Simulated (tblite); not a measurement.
**CH7NSi3 (SMILES N#C[SiH]([SiH3])[SiH3]): IPEA1-xTB**

What is the vertical singlet–triplet gap of CH7NSi3 at IPEA1-xTB? The job is set up through a Python script.

The calculation is run with tblite 0.8.0.

4 further runs of the same task are left out: 4 set aside as unsound or not needed.

**1. The structure to begin with**

CH7NSi3 has 12 atoms, charge 0, and is taken as a singlet. As SMILES, `N#C[SiH]([SiH3])[SiH3]`. The coordinates come from a GFN2-xTB relaxation.

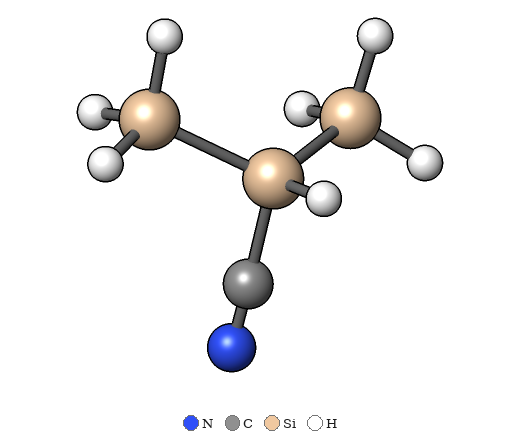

The structure, seen from a chosen angle (nitrogen blue, carbon grey, silicon light orange, hydrogen white).

**2. Energy and one-electron properties at IPEA1-xTB**

xtb_job.py

```python
import json
import numpy as np
from tblite.interface import Calculator

symbols = ["N", "C", "Si", "Si", "Si", "H", "H", "H", "H", "H", "H", "H"]
numbers = np.array([7, 6, 14, 14, 14, 1, 1, 1, 1, 1, 1, 1])
positions = np.array([  # bohr
    [3.845101, -3.090477, 3.519785],
    [2.631784, -1.598009, 2.519156],
    [0.607679, 0.748521, 0.822522],
    [-3.548490, -0.353473, 1.718479],
    [1.969926, 0.739998, -3.353962],
    [1.362927, 3.086263, 2.146899],
    [-5.252588, 1.440576, 0.470976],
    [-4.132718, -2.870192, 0.728622],
    [-4.165240, -0.341851, 4.412492],
    [4.648840, 1.341082, -3.671681],
    [1.510534, -1.722599, -4.528577],
    [0.522226, 2.620162, -4.784711],
])

tb = Calculator("IPEA1-xTB", numbers, positions, charge=0, uhf=0)
tb.set("verbosity", 0)
tb.add("spin-polarization", 1.0)
tb.add("bond-orders")
tb.add("molecular-multipoles")
sp = tb.singlepoint()

thr = 0.2
print(f"E(total): {sp.get('energy') * 627.5095:.8f} kcal/mol")
eps = np.atleast_2d(sp.get("orbital-energies")) * 27.211386
occ = np.atleast_2d(sp.get("orbital-occupations"))
filled = occ.sum(axis=0) if eps.shape[0] == 1 else occ[0]
homo = np.nonzero(filled > 0.5)[0].max()
print(f"HOMO {eps[0, homo]:.4f} eV")
if homo + 1 < eps.shape[1]:
    print(f"LUMO {eps[0, homo + 1]:.4f} eV, gap {eps[0, homo + 1] - eps[0, homo]:.4f} eV")
mu = sp.get("dipole") * 2.541746
print(f"dipole: {np.linalg.norm(mu):.4f} D, components " + " ".join(f"{c:.4f}" for c in mu))
q = sp.get("charges")
print("atom     charge    atomic energy/Eh")
for i, (s, e) in enumerate(zip(symbols, sp.get("energies"))):
    print(f"{s:<2}{i + 1:<3} {q[i]:9.4f} {e:14.6f}")
bo = sp.get("bond-orders")
bo = bo[..., 0] if bo.ndim == 3 else bo
print("Wiberg-Mayer bond orders above {}:".format(thr))
for i in range(len(symbols)):
    for k in range(i):
        if bo[i, k] > thr:
            print(f"  {symbols[k]}{k + 1}-{symbols[i]}{i + 1}  {bo[i, k]:.3f}")
print("traceless quadrupole (xx xy yy xz yz zz, e bohr^2):", np.round(sp.get("quadrupole"), 4))
out = {k: np.asarray(sp.get(k)).tolist() for k in ("energy", "gradient", "charges", "dipole", "orbital-energies", "orbital-occupations", "bond-orders", "energies", "quadrupole")}
out.update(symbols=symbols, positions=(positions * 0.529177210903).tolist())
json.dump(out, open("results.json", "w"))
```

Command:

```console
$ python xtb_job.py
```

Standard output:

```text
E(total): -9903.20836612 kcal/mol
HOMO -11.6363 eV
LUMO -8.1065 eV, gap 3.5299 eV
dipole: 4.1202 D, components -2.4500 2.5439 -2.1220
atom     charge    atomic energy/Eh
N 1     -0.2191      -3.717947
C 2      0.0822      -2.394262
Si3      0.0935      -2.016188
Si4      0.1288      -1.985885
Si5      0.1288      -1.985854
H 6     -0.0202      -0.517086
H 7     -0.0326      -0.525590
H 8     -0.0342      -0.529020
H 9     -0.0302      -0.527663
H 10    -0.0302      -0.527689
H 11    -0.0342      -0.528979
H 12    -0.0325      -0.525604
Wiberg-Mayer bond orders above 0.2:
  C2-Si3  1.046
  Si3-H6  0.936
traceless quadrupole (xx xy yy xz yz zz, e bohr^2): [ -1.941   12.3167   2.3828 -12.4328  12.5766  -0.4417]
```

It took 0.18 s on 1 thread of Arm Neoverse V2, shared host.

Atomic charges (e):

```
atom  Mulliken
  N1    -0.219
  C2    +0.082
 Si3    +0.094
 Si4    +0.129
 Si5    +0.129
  H6    -0.020
  H7    -0.033
  H8    -0.034
  H9    -0.030
 H10    -0.030
 H11    -0.034
 H12    -0.033
```

**3. The triplet, same level**

run.py

```python
# IPEA1-xTB single point with population analysis
import json
import numpy as np
from tblite.interface import Calculator

symbols = ["N", "C", "Si", "Si", "Si", "H", "H", "H", "H", "H", "H", "H"]
numbers = np.array([7, 6, 14, 14, 14, 1, 1, 1, 1, 1, 1, 1])
positions = np.array([  # bohr
    [3.845101, -3.090477, 3.519785],
    [2.631784, -1.598009, 2.519156],
    [0.607679, 0.748521, 0.822522],
    [-3.548490, -0.353473, 1.718479],
    [1.969926, 0.739998, -3.353962],
    [1.362927, 3.086263, 2.146899],
    [-5.252588, 1.440576, 0.470976],
    [-4.132718, -2.870192, 0.728622],
    [-4.165240, -0.341851, 4.412492],
    [4.648840, 1.341082, -3.671681],
    [1.510534, -1.722599, -4.528577],
    [0.522226, 2.620162, -4.784711],
])

xtb = Calculator("IPEA1-xTB", numbers, positions, charge=0, uhf=2)
xtb.set("verbosity", 0)
xtb.add("spin-polarization", 1.0)
xtb.add("bond-orders")
xtb.add("molecular-multipoles")
res = xtb.singlepoint()

thr = 0.1
print(f"Total energy: {res.get('energy') * 627.5095:.8f} kcal/mol")
eps = np.atleast_2d(res.get("orbital-energies")) * 27.211386
occ = np.atleast_2d(res.get("orbital-occupations"))
filled = occ.sum(axis=0) if eps.shape[0] == 1 else occ[0]
homo = np.nonzero(filled > 0.5)[0].max()
print("  MO   occupation   energy/eV")
for i in range(max(0, homo - 4), min(eps.shape[1], homo + 5)):
    print(f"{i + 1:4d} {filled[i]:10.4f} {eps[0, i]:12.4f}")
mu = res.get("dipole") * 2.541746
print(f"Dipole moment: {np.linalg.norm(mu):.4f} D, components " + " ".join(f"{c:.4f}" for c in mu))
q = res.get("charges")
print("atom     charge    atomic energy/Eh")
for i, (s, e) in enumerate(zip(symbols, res.get("energies"))):
    print(f"{s:<2}{i + 1:<3} {q[i]:9.4f} {e:14.6f}")
bo = res.get("bond-orders")
bo = bo[..., 0] if bo.ndim == 3 else bo
print("Bond orders above {}:".format(thr))
for i in range(len(symbols)):
    for k in range(i):
        if bo[i, k] > thr:
            print(f"  {symbols[k]}{k + 1}-{symbols[i]}{i + 1}  {bo[i, k]:.3f}")
print("traceless quadrupole (xx xy yy xz yz zz, e bohr^2):", np.round(res.get("quadrupole"), 4))
out = {k: np.asarray(res.get(k)).tolist() for k in ("energy", "gradient", "charges", "dipole", "orbital-energies", "orbital-occupations", "bond-orders", "energies", "quadrupole")}
out.update(symbols=symbols, positions=(positions * 0.529177210903).tolist())
json.dump(out, open("results.json", "w"))
```

Command:

```console
$ python run.py
```

Standard output:

```text
Total energy: -9823.92274178 kcal/mol
  MO   occupation   energy/eV
  11     1.0000     -13.4489
  12     1.0000     -13.0782
  13     1.0000     -12.3168
  14     1.0000     -11.4990
  15     0.6909      -7.7041
  16     0.3091      -7.6625
  17     0.0000      -7.3400
  18     0.0000      -6.7434
  19     0.0000      -6.7291
Dipole moment: 4.1695 D, components -2.3212 2.8837 -1.9186
atom     charge    atomic energy/Eh
N 1     -0.2429      -3.724110
C 2      0.0678      -2.395007
Si3      0.1365      -1.946572
Si4      0.1437      -1.949230
Si5      0.1438      -1.949134
H 6     -0.0401      -0.523363
H 7     -0.0371      -0.526602
H 8     -0.0357      -0.529723
H 9     -0.0316      -0.527702
H 10    -0.0317      -0.527731
H 11    -0.0358      -0.529683
H 12    -0.0368      -0.526560
Bond orders above 0.1:
  N1-C2  0.109
  C2-Si3  0.962
  Si3-H6  0.926
  Si3-H8  0.337
  C2-H9  0.337
traceless quadrupole (xx xy yy xz yz zz, e bohr^2): [ -1.3988  14.3811   1.2724 -16.4274  13.3286   0.1265]
```

It took 0.16 s on 1 thread of Arm Neoverse V2, shared host.

Atomic charges (e):

```
atom  Mulliken
  N1    -0.243
  C2    +0.068
 Si3    +0.136
 Si4    +0.144
 Si5    +0.144
  H6    -0.040
  H7    -0.037
  H8    -0.036
  H9    -0.032
 H10    -0.032
 H11    -0.036
 H12    -0.037
```

**4. Outcome**

Level: IPEA1-xTB.

| quantity | value |
| --- | --- |
| singlet: total energy | -15.78177 Eh |
| singlet: dipole moment | 4.12 D |
| singlet: HOMO energy | -11.64 eV |
| singlet: LUMO energy | -8.11 eV |
| singlet: HOMO–LUMO gap | 3.53 eV |
| singlet: largest force on an atom | 1.114 eV/Å |
| triplet: total energy | -15.65542 Eh |
| triplet: dipole moment | 4.17 D |
| triplet: HOMO energy (as the program lists it) | -7.70 eV |
| triplet: LUMO energy (as the program lists it) | -7.66 eV |
| triplet: largest force on an atom | 1.500 eV/Å |
| vertical energy of the triplet above the singlet | 3.438 eV |

In words: At this shape the triplet lies 3.44 eV (79 kcal/mol) above the singlet. The largest force (singlet) is 1.11 eV/Å: the shape isn't a stationary point for this species at this level. Mulliken charges (singlet) run from -0.22 on N1 to +0.13 on Si5. Mulliken charges (triplet) run from -0.24 on N1 to +0.14 on Si5.
